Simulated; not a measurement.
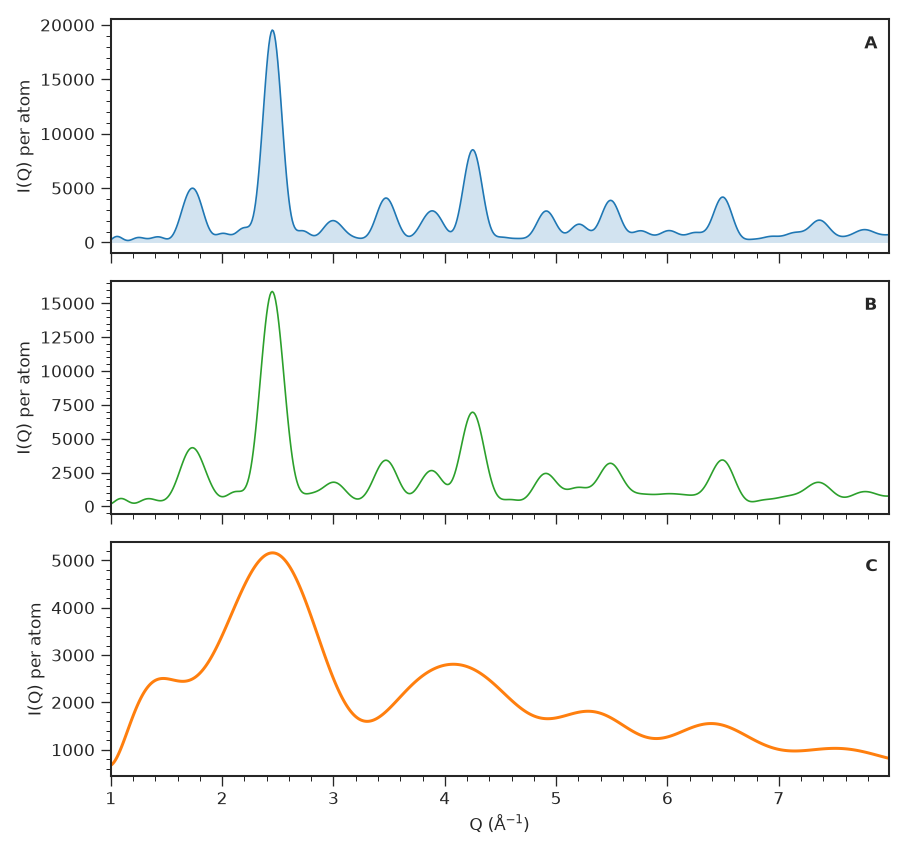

X-ray scattering of spheres cut from the crystal structure of CmSe (Pm-3m, a = 3.617 Å, b = 3.617 Å, c = 3.617 Å, α = 90.00°, β = 90.00°, γ = 90.00°), calculated atom by atom with the Debye equation (B = 0.5 Å², no relaxation of the surface). It is based on the input geometry of an electronic-structure calculation (not necessarily at equilibrium); the starting structure was generated, so it need not be a known form of this composition.

Question: The spheres are 10, 28 and 36 Å across. Which curve is which?

Answer: curve A: 36 Å (1037 atoms); curve B: 28 Å (531 atoms); curve C: 10 Å (15 atoms). Peak widths go roughly as 2π/D, so the largest sphere has the sharpest peaks.

Question: Index the main peaks of the largest sphere.

Answer: Q ≈ 1.73 Å⁻¹: 100; Q ≈ 2.45 Å⁻¹: 110; Q ≈ 3.00 Å⁻¹: 111; Q ≈ 3.47 Å⁻¹: 200; Q ≈ 3.89 Å⁻¹: 210; Q ≈ 4.25 Å⁻¹: 211.

The PBE single point behind this (2 atoms in its input) needed 16 s on 4 threads (processor not recorded). The program was a development build.
